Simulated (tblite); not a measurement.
**Geometry relaxation of C$_{5}$H$_{11}$F$_{2}$N (charge +1)**

The run: geometry relaxation of C$_{5}$H$_{11}$F$_{2}$N, charge +1, multiplicity 2. Method and program: GFN2-xTB geometry optimisation, gas phase (tblite 0.8.0).

It belongs to a series of runs on one base structure; here: electron removed.

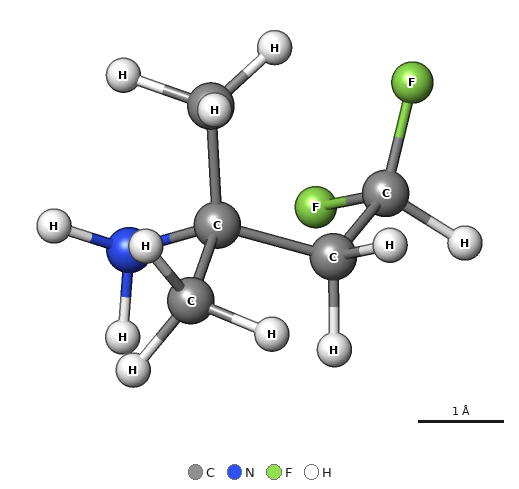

Fig. 1: The structure as given in the input (ball-and-stick view, seen at a tilt). Bond lengths as drawn: C–C 1.48 to 1.54 Å, C–F 1.37 to 1.40 Å, C–H 1.08 to 1.15 Å, C–N 1.45 Å and H–N 1.04 to 1.05 Å.

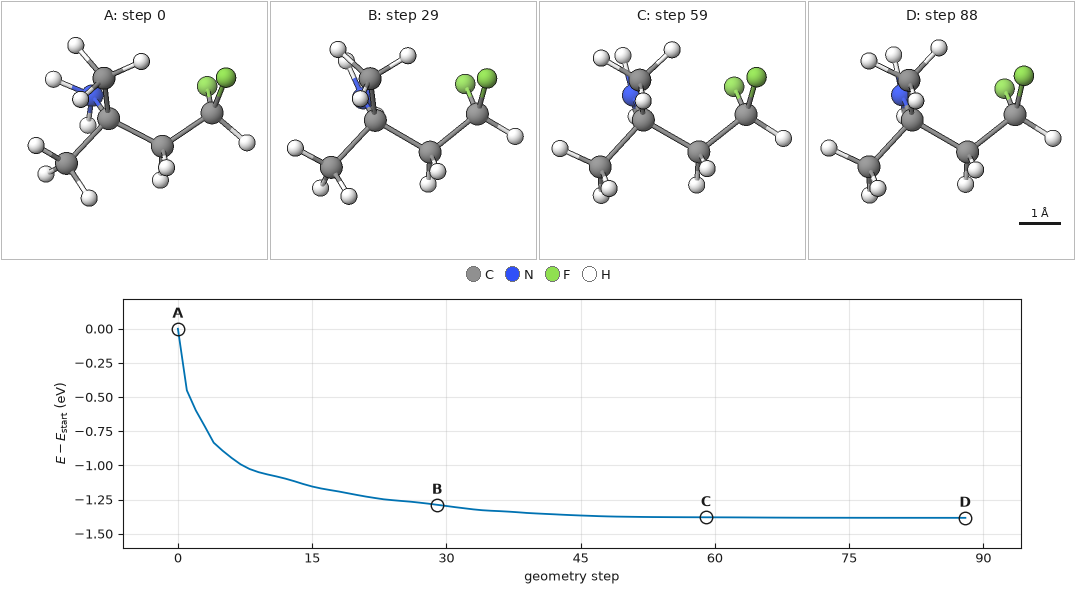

Fig. 2: Frames of the relaxation (ball-and-stick view, seen at an oblique angle) above the curves, on which the letters mark them (steps are counted from 0).

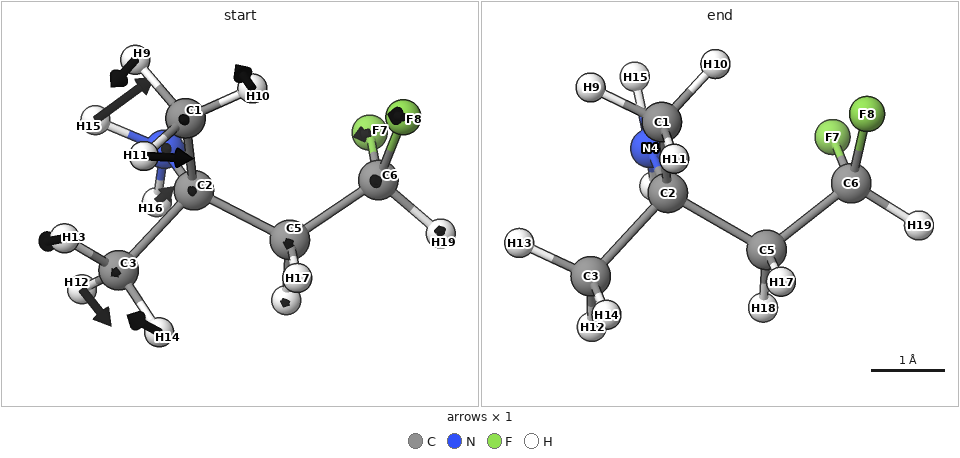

Fig. 3: Before (left) and after (right) the relaxation, at one scale (ball-and-stick view, seen at an oblique angle). The black arrows give the displacements, at true length. H15 moves most after the best rigid fit: 1.02 Å. Largest moves by element: H 1.02 Å, F 0.33 Å, C 0.19 Å, N 0.13 Å. Distances before and after: C2–C5 1.486 → 1.570 Å, C2–N4 1.447 → 1.394 Å, C1–H11 1.137 → 1.086 Å, C6–F7 1.399 → 1.351 Å. Among the angles that change: C2–N4–H15 105.1° → 121.2°, H15–N4–H16 106.9° → 117.5°, C2–N4–H16 112.5° → 121.2°. The energy falls by 1.383 eV in 88 geometry steps. Largest force component: 2.8 eV/Å at the start, 0.009 eV/Å at the end. (Atoms are counted from 1 in the order of the input.)

The input that produced these results follows, with the program's output.

The input
```
{"job": {"kind": "relax", "xc": "GFN2-xTB", "basis": "xTB"}, "charge": 1, "multiplicity": 2}
C     -0.732700     1.320000    -0.398600
C     -0.351600    -0.098100    -0.155900
C     -1.466400    -0.710000     0.707700
N     -0.361900    -0.872400    -1.377700
C      0.892200    -0.218700     0.648100
C      2.143900     0.355800     0.103500
F      2.398600    -0.279100    -1.116800
F      2.227000     1.713900    -0.006200
H     -1.265400     1.348900    -1.382200
H      0.053300     2.063500    -0.348700
H     -1.535300     1.570900     0.367300
H     -1.690100    -1.732600     0.308700
H     -2.361600    -0.054000     0.584500
H     -1.077600    -0.756800     1.730600
H     -1.305500    -0.708600    -1.794700
H     -0.281000    -1.905200    -1.200500
H      0.689900     0.299800     1.634100
H      1.021100    -1.291400     0.923400
H      2.993300    -0.036500     0.765900
```

The first line tells a small driver script what to run in tblite; the rest is the geometry in Å.

Command:
```bash
OMP_NUM_THREADS=1 python <driver script> task.json out
```

The program's output
```
step      E/eV     max force
  0    -766.41683    2.851
  1    -766.86776    1.021
  2    -767.01395    0.722
  3    -767.13042    0.755
  4    -767.25035    0.723
  5    -767.30933    0.572
  6    -767.36173    0.565
  7    -767.40855    0.634
  8    -767.44277    0.605
  9    -767.46584    0.390
 10    -767.48260    0.319
 11    -767.49717    0.329
 12    -767.51328    0.380
 13    -767.53211    0.383
 14    -767.55270    0.366
 15    -767.57100    0.365
 16    -767.58540    0.346
 17    -767.59693    0.280
 18    -767.60785    0.278
 19    -767.62042    0.368
 20    -767.63285    0.372
 21    -767.64462    0.284
 22    -767.65495    0.275
 23    -767.66471    0.283
 24    -767.67113    0.208
 25    -767.67686    0.191
 26    -767.68215    0.178
 27    -767.68915    0.215
 28    -767.69675    0.250
 29    -767.70514    0.278
 30    -767.71357    0.281
 31    -767.72227    0.211
 32    -767.73030    0.222
 33    -767.73824    0.244
 34    -767.74449    0.204
 35    -767.74852    0.145
 36    -767.75146    0.142
 37    -767.75508    0.185
 38    -767.75953    0.240
 39    -767.76449    0.213
 40    -767.76805    0.128
 41    -767.77124    0.122
 42    -767.77425    0.152
 43    -767.77759    0.185
 44    -767.78046    0.135
 45    -767.78312    0.135
 46    -767.78537    0.118
 47    -767.78796    0.116
 48    -767.78974    0.097
 49    -767.79120    0.075
 50    -767.79211    0.094
 51    -767.79299    0.092
 52    -767.79380    0.076
 53    -767.79447    0.047
 54    -767.79486    0.043
 55    -767.79526    0.044
 56    -767.79557    0.042
 57    -767.79583    0.040
 58    -767.79605    0.033
 59    -767.79627    0.032
 60    -767.79649    0.031
 61    -767.79670    0.032
 62    -767.79695    0.035
 63    -767.79726    0.045
 64    -767.79763    0.045
 65    -767.79802    0.041
 66    -767.79837    0.038
 67    -767.79867    0.036
 68    -767.79894    0.038
 69    -767.79918    0.035
 70    -767.79935    0.027
 71    -767.79945    0.023
 72    -767.79952    0.018
 73    -767.79959    0.021
 74    -767.79967    0.026
 75    -767.79978    0.034
 76    -767.79988    0.027
 77    -767.79995    0.018
 78    -767.79998    0.015
 79    -767.80001    0.015
 80    -767.80004    0.016
 81    -767.80007    0.015
 82    -767.80010    0.013
 83    -767.80013    0.011
 84    -767.80015    0.012
 85    -767.80018    0.011
 86    -767.80020    0.014
 87    -767.80022    0.012
 88    -767.80023    0.010
```

Trajectory as extended XYZ (Å, eV, eV/Å), 11 of the 89 frames kept, from step=0 to step=88
```
19
Properties=species:S:1:pos:R:3:forces:R:3 step=0 energy=-766.41683
C    -0.7327    1.3200   -0.3986   -2.2930   0.7210  -0.3830
C    -0.3516   -0.0981   -0.1559    0.4480   0.0890  -1.5520
C    -1.4664   -0.7100    0.7077   -1.3530  -1.0460   0.0470
N    -0.3619   -0.8724   -1.3777   -1.6060  -0.7250   1.1100
C     0.8922   -0.2187    0.6481   -0.4080  -0.5310   2.7710
C     2.1439    0.3558    0.1035    2.3040  -0.8450  -0.8370
F     2.3986   -0.2791   -1.1168   -0.2230   1.2230   0.7280
F     2.2270    1.7139   -0.0062   -0.2860  -1.5030  -0.1790
H    -1.2654    1.3489   -1.3822    0.5610   0.4730   0.6210
H     0.0533    2.0635   -0.3487    0.0630  -0.0300  -0.0690
H    -1.5353    1.5709    0.3673    1.2520   0.5040  -0.8330
H    -1.6901   -1.7326    0.3087   -0.1070   0.7300   0.8900
H    -2.3616   -0.0540    0.5845    0.4610  -1.0800   0.4710
H    -1.0776   -0.7568    1.7306   -0.7730  -0.0970  -0.2100
H    -1.3055   -0.7086   -1.7947    1.1700  -0.1080  -0.4220
H    -0.2810   -1.9052   -1.2005    0.5010   1.1320  -0.4970
H     0.6899    0.2998    1.6341    0.3830  -0.2600  -0.8250
H     1.0211   -1.2914    0.9234    0.4110   0.5520  -0.3450
H     2.9933   -0.0365    0.7659   -0.5050   0.8020  -0.4840
19
Properties=species:S:1:pos:R:3:forces:R:3 step=9 energy=-767.46584
C    -0.7936    1.3653   -0.4232    0.0320  -0.0870   0.0540
C    -0.4214   -0.0973   -0.1331    0.1950   0.1570  -0.0340
C    -1.5654   -0.7762    0.7821    0.0560   0.0650  -0.0310
N    -0.4418   -0.8809   -1.2995    0.0610   0.0980   0.1550
C     0.8927   -0.2606    0.7010   -0.0750   0.0490  -0.0220
C     2.2036    0.2806    0.0789   -0.2090  -0.1150   0.0240
F     2.4020   -0.2285   -1.1508   -0.0580   0.0970   0.0600
F     2.1666    1.6237   -0.0309    0.0330  -0.1830  -0.1000
H    -1.2645    1.4835   -1.4020    0.0160  -0.1520   0.1620
H     0.0803    2.0280   -0.4220   -0.0330  -0.2750  -0.0040
H    -1.4671    1.7702    0.3314    0.0890  -0.0430  -0.0070
H    -1.7614   -1.8001    0.4648    0.0780   0.0760   0.0870
H    -2.4777   -0.1986    0.6576    0.0430  -0.0800   0.0360
H    -1.2448   -0.7898    1.8205   -0.0910   0.1140  -0.0700
H    -1.1537   -0.6866   -1.9966    0.2530   0.0410  -0.0010
H    -0.0839   -1.8300   -1.2804    0.0900   0.1630  -0.0400
H     0.7719    0.3023    1.6284   -0.0560  -0.0580   0.0410
H     1.0726   -1.3126    0.9425   -0.1150   0.0810  -0.0760
H     3.0758    0.0170    0.7241   -0.3080   0.0530  -0.2340
19
Properties=species:S:1:pos:R:3:forces:R:3 step=18 energy=-767.60785
C    -0.7989    1.3498   -0.3930    0.0380  -0.0740   0.0260
C    -0.4547   -0.1000   -0.0978    0.1940   0.0610   0.0510
C    -1.5899   -0.7636    0.8235    0.1480   0.0920  -0.1250
N    -0.3720   -0.8454   -1.2740   -0.0670  -0.0450  -0.0110
C     0.8511   -0.2681    0.7300   -0.0120  -0.0230  -0.0720
C     2.1245    0.2580    0.0302   -0.2200  -0.0770   0.1520
F     2.2616   -0.2529   -1.2090   -0.0750  -0.0740   0.1470
F     2.1091    1.5961   -0.1136    0.0610  -0.0960   0.0790
H    -1.3122    1.4241   -1.3491   -0.0990   0.1490   0.0800
H     0.1345    1.9131   -0.4700   -0.2060   0.1170  -0.0960
H    -1.3948    1.8170    0.3863    0.0210  -0.0440  -0.0110
H    -1.6905   -1.8110    0.5598   -0.0100  -0.0430   0.0910
H    -2.5290   -0.2520    0.6434   -0.0140  -0.0270  -0.0990
H    -1.3182   -0.6731    1.8697   -0.0240   0.0440  -0.0280
H    -0.9082   -0.5798   -2.0896    0.1230  -0.0120   0.0190
H     0.1259   -1.7248   -1.3050   -0.0300   0.0330  -0.0290
H     0.7555    0.2696    1.6769    0.0310  -0.0670  -0.0840
H     1.0001   -1.3325    0.9209    0.0890   0.0430   0.1110
H     2.9961   -0.0157    0.6529    0.0530   0.0430  -0.2020
19
Properties=species:S:1:pos:R:3:forces:R:3 step=26 energy=-767.68215
C    -0.8110    1.3521   -0.3779   -0.0040  -0.0770   0.0350
C    -0.4455   -0.1004   -0.0962    0.1430   0.0370   0.0570
C    -1.5801   -0.7447    0.8124    0.0120   0.0260  -0.0200
N    -0.3527   -0.8533   -1.2674    0.0210   0.0780  -0.0050
C     0.8402   -0.2903    0.7675    0.0250   0.0270  -0.1050
C     2.0841    0.2184    0.0239   -0.0510  -0.0360   0.1070
F     2.1269   -0.3208   -1.2154    0.1150   0.1330   0.0290
F     2.0762    1.5539   -0.1183    0.0500  -0.0660  -0.0770
H    -1.4271    1.4411   -1.2708   -0.0640  -0.0440   0.0490
H     0.0847    1.9520   -0.5569   -0.0910  -0.0540   0.0030
H    -1.3453    1.7952    0.4568    0.0470   0.0350   0.0420
H    -1.6272   -1.8145    0.6540    0.0390  -0.1100  -0.0130
H    -2.5276   -0.2977    0.5429   -0.1250  -0.0120  -0.0980
H    -1.3648   -0.5494    1.8545   -0.0550   0.0730   0.0850
H    -0.7161   -0.4982   -2.1391   -0.0080   0.0370  -0.0380
H     0.2250   -1.6798   -1.3232   -0.0890  -0.0690   0.0390
H     0.7403    0.2492    1.7123    0.0590   0.0030  -0.1260
H     1.0020   -1.3516    0.9758   -0.0700   0.0790   0.0210
H     3.0082   -0.0517    0.5576    0.0460  -0.0610   0.0140
19
Properties=species:S:1:pos:R:3:forces:R:3 step=35 energy=-767.74852
C    -0.8531    1.3487   -0.3299    0.0880  -0.0170  -0.0060
C    -0.4328   -0.0916   -0.0981    0.0890   0.0370   0.0730
C    -1.5850   -0.7385    0.7782    0.0470  -0.0280  -0.0380
N    -0.3027   -0.8062   -1.2879   -0.1030  -0.0110   0.0290
C     0.8560   -0.2921    0.7676   -0.0030   0.0800  -0.0390
C     2.1140    0.1732    0.0134   -0.0840   0.0030   0.0580
F     2.1485   -0.3342   -1.2375    0.0070  -0.0090   0.0010
F     2.1278    1.5105   -0.1136   -0.0170  -0.0190  -0.0350
H    -1.6082    1.3940   -1.1122   -0.0230   0.0630   0.0290
H    -0.0161    1.9689   -0.6482    0.0820  -0.0080  -0.0450
H    -1.2591    1.7899    0.5767    0.0360   0.0040  -0.0190
H    -1.5222   -1.8183    0.7531    0.0470  -0.1330   0.0330
H    -2.5336   -0.4205    0.3621   -0.0820  -0.0490  -0.0610
H    -1.5057   -0.3870    1.7999    0.0180   0.0100   0.0360
H    -0.5739   -0.4094   -2.1763   -0.0050   0.0110   0.0190
H     0.1443   -1.7123   -1.3033   -0.0490   0.0000  -0.0200
H     0.7843    0.3065    1.6768   -0.0390  -0.0180   0.0010
H     0.9648   -1.3443    1.0449    0.0440   0.1110  -0.0810
H     3.0427   -0.1281    0.5266   -0.0530  -0.0270   0.0660
19
Properties=species:S:1:pos:R:3:forces:R:3 step=44 energy=-767.78046
C    -0.8387    1.3656   -0.3143    0.0310  -0.0240   0.0100
C    -0.4530   -0.0834   -0.0972    0.1300  -0.0020   0.0360
C    -1.5818   -0.7721    0.7643    0.0020  -0.0130  -0.0070
N    -0.3369   -0.7948   -1.2911    0.0450   0.0680  -0.0710
C     0.8433   -0.2659    0.7672    0.0220   0.0150  -0.0380
C     2.1037    0.1782    0.0159   -0.0270  -0.0420   0.0100
F     2.1471   -0.3658   -1.2187   -0.0220  -0.0310  -0.0710
F     2.1626    1.5076   -0.1500   -0.0590  -0.0430   0.0300
H    -1.6738    1.4373   -1.0096    0.0140   0.0400   0.0160
H    -0.0126    1.9429   -0.7354   -0.0390  -0.0310   0.0200
H    -1.1326    1.8275    0.6260    0.0530   0.0190  -0.0720
H    -1.4197   -1.8434    0.8409    0.0360   0.0190   0.0170
H    -2.5269   -0.5907    0.2578    0.0010  -0.0140   0.0790
H    -1.5919   -0.3291    1.7556   -0.0460  -0.0340  -0.0390
H    -0.5133   -0.3433   -2.1796    0.0050  -0.0790   0.0500
H     0.0629   -1.7242   -1.3079   -0.0760   0.0620  -0.0270
H     0.7687    0.3352    1.6746   -0.0600  -0.0550  -0.0060
H     0.9812   -1.3157    1.0338   -0.0810   0.0460   0.0220
H     3.0019   -0.1566    0.5603    0.0710   0.0980   0.0410
19
Properties=species:S:1:pos:R:3:forces:R:3 step=53 energy=-767.79447
C    -0.8194    1.3779   -0.3091    0.0030  -0.0400   0.0250
C    -0.4534   -0.0759   -0.1026    0.0270  -0.0310   0.0050
C    -1.5683   -0.7918    0.7527    0.0080   0.0190  -0.0080
N    -0.3257   -0.7702   -1.3050   -0.0100   0.0020  -0.0100
C     0.8351   -0.2642    0.7719    0.0080  -0.0060   0.0120
C     2.0971    0.1731    0.0249    0.0070   0.0010  -0.0120
F     2.1461   -0.3962   -1.1994    0.0200  -0.0110  -0.0140
F     2.1404    1.4993   -0.1673   -0.0460   0.0090  -0.0070
H    -1.6984    1.4706   -0.9432   -0.0130   0.0020  -0.0270
H    -0.0102    1.9277   -0.7906   -0.0160   0.0060  -0.0120
H    -1.0349    1.8591    0.6402    0.0250   0.0250   0.0100
H    -1.3371   -1.8437    0.8901   -0.0200  -0.0040  -0.0080
H    -2.5119   -0.6953    0.2245   -0.0210  -0.0040  -0.0230
H    -1.6461   -0.3087    1.7201    0.0210   0.0130   0.0310
H    -0.5013   -0.3174   -2.1905    0.0070  -0.0130  -0.0030
H    -0.0206   -1.7334   -1.3232   -0.0180   0.0290  -0.0150
H     0.7370    0.3347    1.6767    0.0210  -0.0010   0.0220
H     0.9553   -1.3121    1.0471    0.0070  -0.0050  -0.0020
H     3.0066   -0.1241    0.5753   -0.0090   0.0070   0.0350
19
Properties=species:S:1:pos:R:3:forces:R:3 step=62 energy=-767.79695
C    -0.8145    1.3771   -0.3082    0.0070  -0.0230   0.0020
C    -0.4506   -0.0775   -0.1021    0.0000  -0.0230  -0.0210
C    -1.5666   -0.7916    0.7516   -0.0020   0.0090  -0.0070
N    -0.3267   -0.7669   -1.3080   -0.0010  -0.0060  -0.0140
C     0.8355   -0.2715    0.7729    0.0160   0.0000   0.0190
C     2.0927    0.1753    0.0276    0.0320   0.0110   0.0010
F     2.1629   -0.4067   -1.1892    0.0040   0.0010   0.0150
F     2.1115    1.5007   -0.1774   -0.0040   0.0080  -0.0250
H    -1.6996    1.4679   -0.9358   -0.0120   0.0090   0.0280
H    -0.0128    1.9229   -0.8066   -0.0040   0.0010  -0.0080
H    -1.0100    1.8671    0.6415   -0.0030   0.0010  -0.0170
H    -1.3397   -1.8449    0.8867   -0.0120   0.0040   0.0010
H    -2.5097   -0.6934    0.2219   -0.0160   0.0100   0.0070
H    -1.6367   -0.3071    1.7194   -0.0130  -0.0070   0.0160
H    -0.5072   -0.3131   -2.1921    0.0090   0.0040   0.0080
H    -0.0419   -1.7356   -1.3335    0.0030   0.0090   0.0070
H     0.7448    0.3222    1.6820   -0.0220   0.0130   0.0140
H     0.9594   -1.3191    1.0470   -0.0020  -0.0170  -0.0310
H     2.9993   -0.0966    0.5950    0.0210  -0.0060   0.0050
19
Properties=species:S:1:pos:R:3:forces:R:3 step=70 energy=-767.79935
C    -0.8127    1.3723   -0.3065    0.0020   0.0090   0.0100
C    -0.4498   -0.0820   -0.1017   -0.0160  -0.0090  -0.0200
C    -1.5716   -0.7869    0.7510   -0.0030  -0.0090   0.0040
N    -0.3253   -0.7647   -1.3110    0.0050  -0.0100  -0.0150
C     0.8389   -0.2787    0.7732   -0.0190   0.0040  -0.0010
C     2.0946    0.1822    0.0326    0.0020  -0.0110   0.0030
F     2.1852   -0.4314   -1.1673    0.0060   0.0140  -0.0040
F     2.0912    1.5018   -0.2080   -0.0020  -0.0150  -0.0070
H    -1.7248    1.4646   -0.8944    0.0020  -0.0030   0.0080
H    -0.0297    1.9074   -0.8439   -0.0090   0.0190  -0.0060
H    -0.9684    1.8713    0.6454    0.0090   0.0130   0.0010
H    -1.3538   -1.8413    0.8909    0.0010  -0.0050  -0.0080
H    -2.5138   -0.6834    0.2193    0.0070   0.0020   0.0080
H    -1.6442   -0.3012    1.7185    0.0030  -0.0020  -0.0030
H    -0.4827   -0.2941   -2.1911    0.0070  -0.0230   0.0100
H    -0.0510   -1.7364   -1.3443    0.0030   0.0200   0.0100
H     0.7364    0.3000    1.6908    0.0060  -0.0030   0.0080
H     0.9699   -1.3319    1.0248   -0.0050   0.0120  -0.0020
H     3.0017   -0.0583    0.6143    0.0020  -0.0040   0.0060
19
Properties=species:S:1:pos:R:3:forces:R:3 step=79 energy=-767.80001
C    -0.8134    1.3759   -0.3032    0.0000  -0.0020  -0.0010
C    -0.4512   -0.0798   -0.1041   -0.0120   0.0000  -0.0090
C    -1.5716   -0.7877    0.7477    0.0000   0.0030  -0.0010
N    -0.3227   -0.7629   -1.3127    0.0040   0.0000   0.0020
C     0.8365   -0.2795    0.7723   -0.0020   0.0010   0.0020
C     2.0933    0.1805    0.0335    0.0030  -0.0040   0.0020
F     2.1919   -0.4415   -1.1614    0.0000   0.0030   0.0000
F     2.0865    1.4975   -0.2189   -0.0020  -0.0060   0.0030
H    -1.7425    1.4667   -0.8636   -0.0080   0.0060   0.0000
H    -0.0484    1.9112   -0.8654    0.0070  -0.0070  -0.0100
H    -0.9397    1.8793    0.6507   -0.0010   0.0010   0.0060
H    -1.3503   -1.8406    0.8935    0.0050  -0.0040  -0.0080
H    -2.5129   -0.6912    0.2141   -0.0040   0.0020  -0.0060
H    -1.6497   -0.2970    1.7119    0.0040  -0.0020   0.0130
H    -0.4627   -0.2940   -2.1963   -0.0030  -0.0020   0.0030
H    -0.0511   -1.7352   -1.3400    0.0020   0.0040   0.0020
H     0.7348    0.2945    1.6928    0.0010   0.0040   0.0000
H     0.9657   -1.3337    1.0195    0.0010   0.0020   0.0020
H     2.9977   -0.0533    0.6221    0.0050   0.0010   0.0000
19
Properties=species:S:1:pos:R:3:forces:R:3 step=88 energy=-767.80023
C    -0.8141    1.3766   -0.3051    0.0020   0.0020  -0.0020
C    -0.4524   -0.0789   -0.1048   -0.0040   0.0000  -0.0050
C    -1.5714   -0.7878    0.7478   -0.0010   0.0010  -0.0020
N    -0.3229   -0.7641   -1.3119    0.0020  -0.0010   0.0010
C     0.8350   -0.2790    0.7719    0.0030   0.0000   0.0030
C     2.0930    0.1806    0.0350    0.0030   0.0020   0.0010
F     2.1950   -0.4422   -1.1592   -0.0050   0.0040   0.0010
F     2.0842    1.4975   -0.2180    0.0030   0.0000  -0.0040
H    -1.7456    1.4713   -0.8614    0.0000  -0.0090   0.0040
H    -0.0495    1.9071   -0.8726    0.0020   0.0030  -0.0030
H    -0.9349    1.8818    0.6489    0.0030   0.0010   0.0000
H    -1.3531   -1.8433    0.8795   -0.0060  -0.0010   0.0010
H    -2.5152   -0.6806    0.2204   -0.0020  -0.0020  -0.0010
H    -1.6406   -0.3073    1.7180    0.0020  -0.0040   0.0020
H    -0.4674   -0.2988   -2.1965   -0.0010  -0.0020   0.0010
H    -0.0441   -1.7346   -1.3356   -0.0020   0.0060  -0.0070
H     0.7339    0.2950    1.6926   -0.0020   0.0010   0.0000
H     0.9636   -1.3334    1.0183    0.0010   0.0000   0.0070
H     2.9970   -0.0507    0.6253    0.0020  -0.0030   0.0010
```

Key numbers

```tsv
quantity	value
outcome	converged
total energy	−767.8002 eV
hardware	1 CPU thread, shared host
peak memory	0.18 GiB
```

The GFN2-xTB geometry optimisation behind this (19 atoms in its input) took 0.46 s (wall time) on one thread of Arm Neoverse V2. The machine was shared with other jobs, which can slow a run.
